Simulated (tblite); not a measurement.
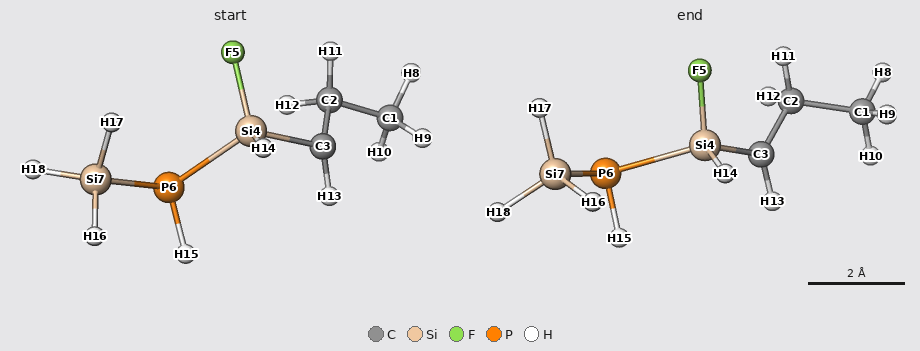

The structure of C3H11FPSi2 (multiplicity 2) before (left) and after (right) a relaxation, at one scale.

Style: ball-and-stick. Shown at a tilt.

The calculation used tblite 0.8.0, GFN2-xTB geometry optimisation, gas phase. 

What changed between the two?

Answer. The atom that moves furthest after the best rigid fit is H16 (1.20 Å). Largest moves by element: H 1.20 Å, C 0.80 Å, P 0.58 Å, F 0.47 Å, Si 0.40 Å. Near-neighbour distances that change, for instance: Si4–F5 1.701 → 1.618 Å, P6–H15 1.442 → 1.382 Å, C2–C3 1.520 → 1.481 Å, C1–H8 1.123 → 1.087 Å. Bond angles that change, for instance: Si4–P6–H15 110.1° → 94.0°, C2–C3–Si4 112.2° → 124.7°, Si7–P6–H15 106.1° → 96.0°. Among other motions, groups turn about P6–Si7 by about 50°, C1–C2 by about 35°. The energy falls by 20.2 kcal/mol in 150 geometry steps.

Cost: the GFN2-xTB geometry optimisation behind this (18 atoms in its input) took 1.6 s of wall time on one thread of Intel Xeon at 2.6 GHz, with a peak memory of 0.18 GiB. The host was shared with other jobs, which can slow a run.
